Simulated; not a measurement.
# Single-point calculation, with input and output: CsSnF3

System: CsSnF3 (P6₃/mmc, 10 atoms in the cell).
Method: DFT, PBEsol, plane waves, PAW, no spin polarisation.

The structure was made by swapping elements on the sites of another compound; it need not be a known phase. Figures and captions count atoms from 1; the log counts them from 0 in places.

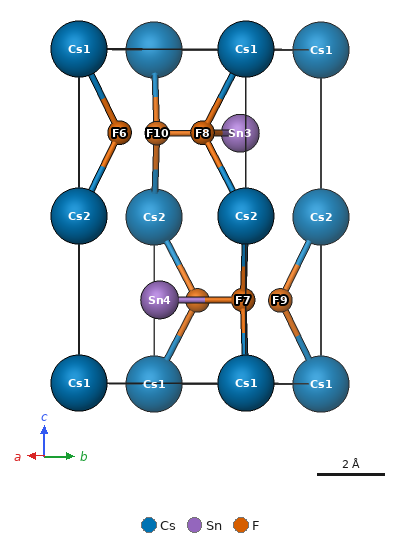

Figure 1. The input geometry (ball-and-stick view of the cell of the calculation, seen at an oblique angle; atoms are numbered from 1 in the order of the input). An atom can appear more than once, as a periodic image.

### The input
```yaml
crystal:
  lattice:
    - [5.0045401013, 0.0, 0.0]
    - [-2.5022700506, 4.334058862, 0.0]
    - [0.0, 0.0, 9.9982160741]
  atoms:
    - { symbol: Cs, position: [0.0, 0.0, 0.0] }
    - { symbol: Cs, position: [0.0, 0.0, 0.5] }
    - { symbol: Sn, position: [0.3333333333, 0.6666666667, 0.75] }
    - { symbol: Sn, position: [0.6666666667, 0.3333333333, 0.25] }
    - { symbol: F, position: [0.1677572779, 0.3355145559, 0.25] }
    - { symbol: F, position: [0.8322427221, 0.1677572779, 0.75] }
    - { symbol: F, position: [0.6644854441, 0.8322427221, 0.25] }
    - { symbol: F, position: [0.8322427221, 0.6644854441, 0.75] }
    - { symbol: F, position: [0.1677572779, 0.8322427221, 0.25] }
    - { symbol: F, position: [0.3355145559, 0.1677572779, 0.75] }
basis:
  ecutwfc: "600 eV"
kpoints:
  mp_grid: { grid: [6, 6, 6] }
hamiltonian:
  xc: pbesol
scf:
  occupations: { method: gaussian, width: 0.02 }
output:
  forces: true
  eigenvalues: true
  stress: true
```

Machine: 1 thread of Arm Neoverse V2, 24 GiB of memory available, shared host.

Launch command:
```bash
dft run input.yaml --threads 1 --pin off --max-ram 2560MiB --backend cpu --events-out ev --progress --plain --runs-dir out
```

### Log
```
Engine: dft, aarch64-unknown-linux-gnu
Pseudopotentials: kind: paw
Pseudopotential: Cs, paw, valence charge 9, recommended cutoff 420 eV (normal), Cs.paw
Pseudopotential: Sn, paw, valence charge 14, recommended cutoff 420 eV (normal), Sn.paw
Pseudopotential: F, paw, valence charge 7, recommended cutoff 420 eV (normal), F.paw
Functional definition: PBEsol
  exchange = pbesol_x
  correlation = pbesol_c
Crystal: 10 atoms, lattice volume = 216.861 Å³
Basis set: ecut = 600 eV, 7191 PW (Γ), exchange–correlation on 80×80×160 points (8 copies of the dense FFT grid, shifted against one another)
Bands: 54, of which v1, the nominal top of the filled ones, is band 44 counted from 1 (43 counted from 0)
Symmetry: 24 space group operations
Space group: P63/mmc (ITA 194), of the structure as read, at distance tolerance 6.0e-5 Å
k-points: 28 of 216
Non-local potential: Cs, projectors of the file, l = 0: 3, l = 1: 2, l = 2: 2, l = 3: 2
Non-local potential: Sn, projectors of the file, l = 0: 2, l = 1: 2, l = 2: 2, l = 3: 2
Non-local potential: F, projectors of the file, l = 0: 2, l = 1: 2, l = 2: 1
PAW form: soft (Blöchl's): semilocal exchange-correlation on the pseudo side does not see the compensation charge
PAW frozen core: Cs, regenerated for the run's functional, and the local potential with it (the file was generated under x = pbe(κ = 0.804, μ = 0.2195149727645171), c = pbe(β = 0.06672455060314922))
PAW frozen core: Sn, regenerated for the run's functional, and the local potential with it (the file was generated under x = pbe(κ = 0.804, μ = 0.2195149727645171), c = pbe(β = 0.06672455060314922))
PAW frozen core: F, regenerated for the run's functional, and the local potential with it (the file was generated under x = pbe(κ = 0.804, μ = 0.2195149727645171), c = pbe(β = 0.06672455060314922))
PAW one-centre angular grid: Cs, 194 points (default); XC on 64 Gauss nodes
PAW one-centre angular grid: Sn, 590 points (default); XC on 64 Gauss nodes
PAW one-centre angular grid: F, 110 points (default); XC on 64 Gauss nodes
Initial density: superposition of atomic densities (neutral atoms: chi_scale 0, normalization atom), corrected by the library's trained network
Initial wavefunctions: pseudopotential atomic-orbital guess
Functional: x = pbesol(κ = 0.804, μ = 0.12345679012345678), c = pbesol(β = 0.046)
SCF iter   1: F=—  HF=-27874.997975 eV  |F-HF|=—  |Δ(HF+E_count)|=         —  Δρ=9.50e-3  dr2=1.16e-1  ethr=1.77e-3  ⟨swp⟩=8.2  Hψ=6984  notcnv=0  defer=1
preconditioner: auto → Resta (q_TF=auto, 2.348 Å⁻¹)  ε∞=3.5  [insulator: Δε(μ)=0.829 eV  Ē_g=15.031 eV  σ=0.020 eV  W_gap=1.00  n_scr=36 (ndim 8)  ℏωp=23.7 eV  f_vac=0.159  D(μ)=0.00/eV (n_scr^D=0)  ε∞_Penn≈3.5]
SCF iter   2: F=—  HF=-27874.976189 eV  |F-HF|=—  |Δ(HF+E_count)|=   2.18e-2  Δρ=3.06e-3  dr2=2.82e-2  ethr=1.32e-4  ⟨swp⟩=2.2  Hψ=2772  notcnv=0  defer=100
SCF iter   3: F=—  HF=-27874.972979 eV  |F-HF|=—  |Δ(HF+E_count)|=   3.21e-3  Δρ=1.76e-3  dr2=9.42e-3  ethr=3.21e-5  ⟨swp⟩=2.1  Hψ=2069  notcnv=0  defer=44
automatic band count: iteration 3 solves 52 bands in place of 54: the levels show a gap, and the empty bands left out lie too high to hold charge; the band table lists the bands solved (type scf.n_extra_bands for more)
SCF iter   4: F=—  HF=-27874.973151 eV  |F-HF|=—  |Δ(HF+E_count)|=   1.72e-4  Δρ=7.67e-4  dr2=1.80e-3  ethr=1.07e-5  ⟨swp⟩=2.8  Hψ=2324  notcnv=0  defer=44
SCF iter   5: F=—  HF=-27874.973494 eV  |F-HF|=—  |Δ(HF+E_count)|=   3.43e-4  Δρ=1.50e-4  dr2=9.55e-5  ethr=2.05e-6  ⟨swp⟩=2.0  Hψ=2318  notcnv=0  defer=44
SCF iter   6: F=—  HF=-27874.973490 eV  |F-HF|=—  |Δ(HF+E_count)|=   4.11e-6  Δρ=3.51e-5  dr2=2.93e-6  ethr=1.08e-7  ⟨swp⟩=2.1  Hψ=2570  notcnv=0  defer=44
SCF iter   7: F=—  HF=-27874.973495 eV  |F-HF|=—  |Δ(HF+E_count)|=   4.82e-6  Δρ=7.48e-6  dr2=1.84e-7  ethr=3.32e-9  ⟨swp⟩=2.0  Hψ=2557  notcnv=0  defer=44
SCF iter   8: F=-27874.973496 eV  HF=-27874.973496 eV  |F-HF|=3.60e-8  |Δ(HF+E_count)|=   5.81e-7  Δρ=1.58e-6  dr2=1.06e-8  ethr=1.14e-10  ⟨swp⟩=9.9  Hψ=6836  notcnv=0
SCF 1 converged in 8 iterations: F = -27874.973496 eV  dr2 = 1.06e-8
  greatest PAW one-centre occupation: 0.994 electrons in one spin orbital (limit 2), on the Sn atom at site 3 (counted from 0), in its partial waves of l = 2
```

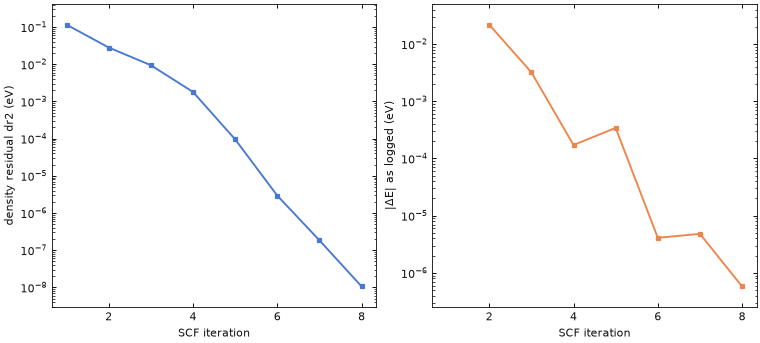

Figure 2. Convergence of the self-consistent field: density residual dr2 and size of the energy change against the SCF iteration. The residual falls at every step.

```
SCF converged after 8 iterations
Free energy (F): -27874.973496 eV
Harris-Foulkes:  -27874.973496 eV  (|F-HF|=3.60e-8)
Internal energy: -27874.973496 eV  (E = F + TS)
E sigma→0 (E₀):  -27874.973496 eV
Fermi energy:    5.035302 eV
--- Per-component energies (eV) ---
  E_band       = -506.783353
  E_kinetic    = 1888.394755
  E_local      = -7474.218114  (includes V_loc(G=0)·N_el)
  E_nonlocal   = 443.624698
  E_hartree    = 3411.070281
  E_xc         = -1577.889997
  E_vxc        = -1056.440460  (∫ρ·V_xc dr)
  E_paw        = -19248.233697  (= ΣΔE_a)
  E_vpaw       = -1130.281858  (= ΣTr[D̂ρ^β])
  E_aug_tail   = 0.002438  (compensation charges beyond the density's cutoff)
  E_ewald      = -5318.836514
  E_core_change = 1.112655  (= ΣΔE_core)
  E_smearing   = -0.000000  (= −TS)
  E_closure    = 0.000000  (closes the sum)
  Σ components = -27874.973496   (vs F -27874.973496, Δ=0.00e0)
--- Forces (eV/Å), atoms counted from 1 ---
  atom   1  Cs     0.00000000     0.00000000     0.00000000
  atom   2  Cs     0.00000000     0.00000000     0.00000000
  atom   3  Sn     0.00000000    -0.00000000     0.00000000
  atom   4  Sn     0.00000000     0.00000000     0.00000000
  atom   5  F      0.00000000     0.00074384     0.00000000
  atom   6  F     -0.00064419     0.00037192     0.00000000
  atom   7  F     -0.00064419    -0.00037192     0.00000000
  atom   8  F     -0.00000000    -0.00074384     0.00000000
  atom   9  F      0.00064419    -0.00037192     0.00000000
  atom  10  F      0.00064419     0.00037192     0.00000000
  max |Σ_I F_I| component: 1.41e-18 eV/Å
--- Stress (GPa, compression-positive) ---
        0.002135       0.000000       0.000000
        0.000000       0.002135       0.000000
        0.000000       0.000000       0.015899
  P = ⅓ Tr σ = 0.0067 GPa (0.067 kbar)
--- Band table (eV; the first three rows and the last of 28) ---
  k-point 0: bands = ["-16.7041", "-16.6469", "-16.2940", "-16.2940", "-16.2939", "-16.2939", "-16.2845", "-16.2845", "-16.2837", "-16.2837", "-16.1075", "-15.9525", "-15.3884", "-15.1173", "-15.0996", "-15.0996", "-15.0974", "-15.0974", "-2.4775", "-2.4165", "-2.4165", "-2.3399", "-2.3399", "-2.1376", "-0.1680", "0.1277", "0.3764", "0.3764", "0.5079", "0.5079", "1.1938", "1.4787", "1.7221", "2.7074", "2.7074", "2.7826", "3.0844", "3.0844", "3.3564", "3.3579", "4.5912", "4.5912", "4.6004", "4.6004", "5.5729", "6.7076", "8.5250", "9.6906", "9.6906", "10.0064", "10.0064", "11.3944"]
  k-point 1: bands = ["-16.7001", "-16.6505", "-16.2940", "-16.2940", "-16.2940", "-16.2940", "-16.2845", "-16.2845", "-16.2838", "-16.2838", "-16.1005", "-15.9683", "-15.3652", "-15.1324", "-15.0995", "-15.0995", "-15.0975", "-15.0975", "-2.4554", "-2.4114", "-2.4114", "-2.3452", "-2.3452", "-2.1610", "-0.1553", "0.0962", "0.3843", "0.3843", "0.4981", "0.4981", "1.2054", "1.4295", "1.8337", "2.7256", "2.7328", "2.7328", "3.0591", "3.0591", "3.3565", "3.3578", "4.5920", "4.5920", "4.6000", "4.6000", "5.6195", "6.5569", "8.7667", "9.7049", "9.7049", "9.9725", "9.9725", "11.2444"]
  k-point 2: bands = ["-16.6892", "-16.6605", "-16.2940", "-16.2940", "-16.2940", "-16.2940", "-16.2843", "-16.2843", "-16.2839", "-16.2839", "-16.0796", "-16.0054", "-15.3073", "-15.1750", "-15.0991", "-15.0991", "-15.0980", "-15.0980", "-2.3976", "-2.3976", "-2.3945", "-2.3594", "-2.3594", "-2.2244", "-0.1173", "0.0231", "0.4067", "0.4067", "0.4722", "0.4722", "1.2392", "1.3565", "2.0655", "2.5644", "2.8021", "2.8021", "2.9902", "2.9902", "3.3568", "3.3575", "4.5940", "4.5940", "4.5986", "4.5986", "5.7559", "6.2590", "9.3247", "9.7468", "9.7468", "9.8953", "9.8953", "10.6785"]
  k-point 27: bands = ["-16.3915", "-16.3915", "-16.2996", "-16.2996", "-16.2950", "-16.2950", "-16.2480", "-16.2480", "-16.1961", "-16.1961", "-15.8108", "-15.8108", "-15.6612", "-15.6612", "-15.3434", "-15.3434", "-15.1625", "-15.1625", "-2.8535", "-2.8535", "-2.5981", "-2.5981", "-2.1240", "-2.1240", "-1.6661", "-1.6661", "1.9240", "1.9240", "1.9510", "1.9510", "2.3858", "2.3858", "2.6036", "2.6036", "2.8057", "2.8057", "2.8505", "2.8505", "3.2611", "3.2611", "4.2645", "4.2645", "4.4188", "4.4188", "5.8143", "5.8143", "8.9579", "8.9579", "9.1280", "9.1280", "10.5239", "10.5239"]
```

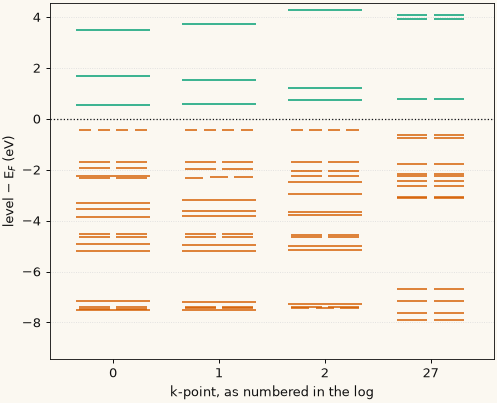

Figure 3. Kohn–Sham levels near the Fermi level (dotted) at the few k-points that the log prints; levels within 0.02 eV of each other stand side by side. Among these points the highest filled and lowest empty levels are 0.97 eV apart; the gap on the full mesh, 0.87 eV, has an edge at a point that isn't printed.

### Key numbers

| quantity | value |
| --- | --- |
| outcome | converged |
| space group (tolerance 0.01 Å) | P6₃/mmc (194) |
| electrons treated | 88 |
| free energy | −27874.9735 eV |
| Fermi energy | 5.035 eV |
| gap on the k-point mesh | 0.87 eV |
| pressure | 0.01 GPa |
| largest force (length of the vector) | 0.001 eV/Å |
| wall time | 28 s |
| peak memory | 0.76 GiB |

Settings chosen away from the usual ones: basis.ecutwfc set to 600 eV (from 420).
